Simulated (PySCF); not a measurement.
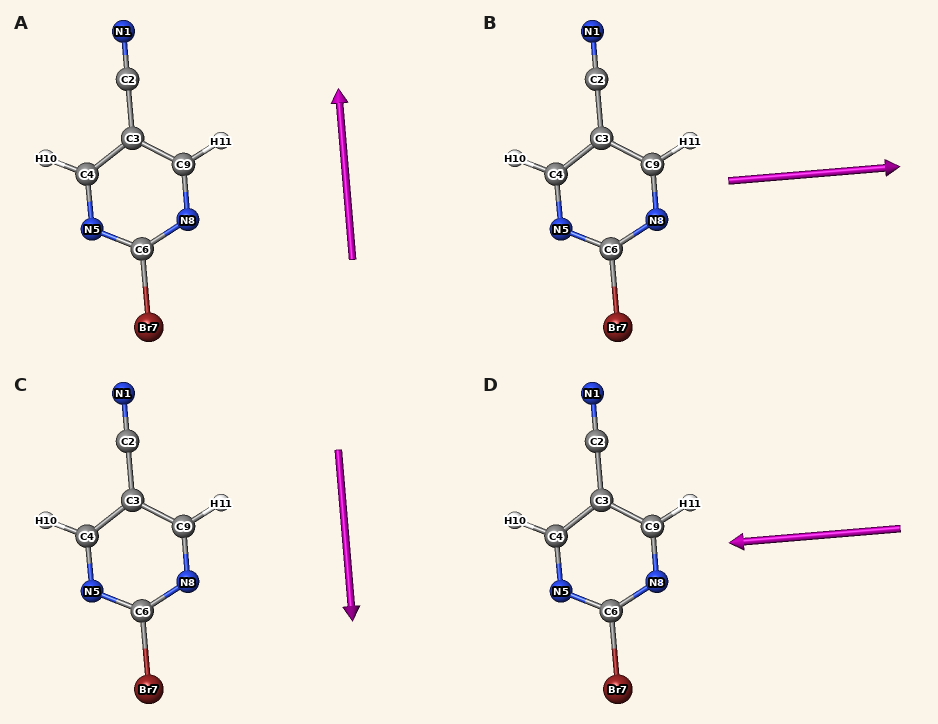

The same molecule four times, each with an arrow. The computed structure is the end point of a GFN2-xTB optimisation. No frequency run is at hand to confirm it as a minimum. Method: B3LYP/pcJ-1 (pcSseg-1 on Br), gas phase (PySCF 2.14.0).

Which arrow points along the dipole moment, from the negative to the positive end?

C. The dipole moment is 0.99 D; it points from the side of N1 to the side of Br7 (the outermost atoms at the two ends).

The geometry is semi-empirical. Around Br such bond lengths and angles can be off by a tenth of an ångström or more and by several degrees, and values that hang on the shape move with them.

The PySCF run behind this (11 atoms in its input) took 70 s of wall time on one thread of Arm Neoverse N1, with a peak memory of 1.1 GiB. The host was shared with other jobs.
